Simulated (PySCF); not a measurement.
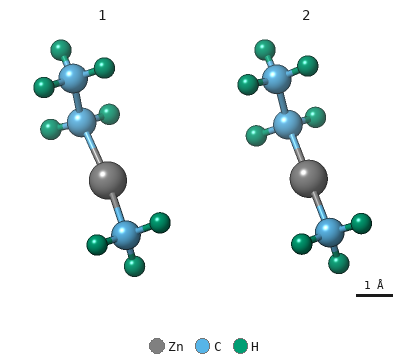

Two geometries of C$_{3}$H$_{8}$Zn, drawn at one scale. One is the start of a relaxation, the other its converged end. The picture is a ball-and-stick view, seen from a free direction.

All numbers below come from PySCF 2.14.0, density-fitted response routines, PBE0-D3(BJ)/def2-SVP geometry optimisation, gas phase. 

Which of the two is the end point?

Answer. Structure 2 is the relaxed one. The start comes from GFN2-xTB. Its atoms were then displaced at random by about 0.03 Å. After 6 geometry steps the energy has fallen by 0.492 eV. The largest move after the best rigid fit is that of an H atom, 0.20 Å. By element the largest moves are H 0.20 Å, Zn 0.14 Å, C 0.13 Å. Some distances before and after: C–Zn 2.091 → 1.959 Å, C–H 1.194 → 1.103 Å, C–Zn 2.038 → 1.949 Å, C–H 1.041 → 1.105 Å. Bond angles that change, for instance: C–Zn–C 172.0° → 179.8°, Zn–C–H 114.5° → 107.8°, C–C–H 107.4° → 112.1°. Cost: 57 s on 1 thread of Intel(R) Xeon(R) Platinum 8259CL CPU @ 2.50GHz (shared host).
